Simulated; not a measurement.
# CsSnBr3 (model cell, started as cubic perovskite with Sn in the octahedra), mode at q = (-0.5, -0.5, -0.5) of 28.7i cm⁻¹, pattern of space group no. 167: energy from the parent against largest atomic shift, fitted and tested on a withheld row

System: CsSnBr3 (model cell, started as cubic perovskite with Sn in the octahedra), mode at q = (-0.5, -0.5, -0.5) of 28.7i cm⁻¹, pattern of space group no. 167, 2 Cs, 2 Sn and 6 Br in the cell. Cell as run: a = 8.011, b = 8.011, c = 8.011 Å, angles 90.0, 60.0, 60.0°, 10 atoms. From the study “CsSnBr3 (model cell, started as cubic perovskite with Sn in the octahedra): a soft mode frozen in”.

Method: DFT LDA, scalar-relativistic, plane waves, PAW; PAW set soft_1. Settings shared by all rows: cutoff 420 eV, 6×6×6 k-mesh. Of the 4 patterns followed to their end from this parent, this one ends 2.19 meV/atom above the lowest, P4/mbm. Another end point lies within 1 meV/atom; how such a difference moves with mesh and cutoff was not tested. Each path keeps the symmetry of its pattern, so a lower phase may lie along a pattern not tried. Spin-orbit coupling is left out, which can matter for the heavy elements here. The starting cell was built on a prototype and not taken from a measurement, so the phase need not exist.

Computed values, one withheld:

```csv
largest atomic shift (Å),energy from the parent (meV/atom)
0,0.000
0.04,-0.106
0.08,-0.420
0.14,-1.232
0.22,?
0.32,-4.707
0.45,-5.009
0.6,3.580
```

Q: What energy from the parent should the row at largest atomic shift = 0.22 Å hold? Fit a suitable law to the other rows.

**Law.** Measured from the parent, where it is zero, the energy is expanded in even powers of the amplitude, as for a mode whose two signs are alike. In symbols, E = c2 u² + c4 u⁴ + c6 u⁶, with energy from the parent in meV/atom.

**Fit.** Least squares on 6 rows gives c2 = -66.9859, c4 = 202.114 and c6 = 32.173.

```csv
largest atomic shift (Å),computed,fit,computed − fit
0.04,-0.106,-0.1067,0.0007
0.08,-0.420,-0.4204,0.0004
0.14,-1.232,-1.2350,0.0030
0.32,-4.707,-4.7055,-0.0015
0.45,-5.009,-5.0096,0.0006
0.6,3.580,3.5801,-0.0001
```

The quadratic term is negative, so the parent is unstable along this mode; the fit's minimum lies at u = 0.4 Å, 5.41 meV/atom down.

**Prediction.** At largest atomic shift = 0.22 Å the law predicts -2.7650 meV/atom. The computed value is -2.761 meV/atom, 0.0040 above the prediction (0.1 % of it). The row lies between fitted rows, so this is an interpolation. The miss is 2.8 times the rms residual of the fit, 0.0014.

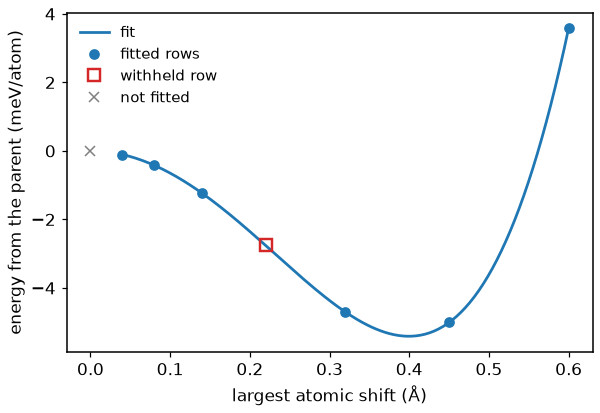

The rows, the fitted law and the withheld row.

Wall times in the study that this comes from, which may hold more runs than are used here (LDA, CsSnBr3, cutoff 420 eV), all on 4 threads of Intel Xeon Platinum 8488C (Sapphire Rapids), shared host:

| run | atoms | k-mesh | q-mesh | runs | wall time |
| --- | --- | --- | --- | --- | --- |
| SCF | 5 | 4×4×4 | – | 1 | 1.8 s |
| cell relaxation | 5 | 6×6×6 | – | 3 | 2.5 to 6.6 s each |
| DFPT phonons | 5 | 6×6×6 | – | 1 | 25 s |
| DFPT phonons | 5 | 6×6×6 | 2×2×2 | 1 | 2 min |
| SCF | 10 | 6×6×6 | – | 24 | 3.8 to 9.6 s each |
| cell relaxation | 10 | 6×6×6 | – | 4 | 15 to 80 s each |
| DFPT phonons | 10 | 6×6×6 | – | 2 | 4 to 6.1 min each |

[Logs are printed without paths, hosts, clocks, repeated set-up lines and the standing remarks that a program may print on its own settings, such as how far it seeks lower states.]

[Hosts, paths, dates, database ids (printed as entryN), source tags and the programs' standing remarks are cut or masked in the printed files.]
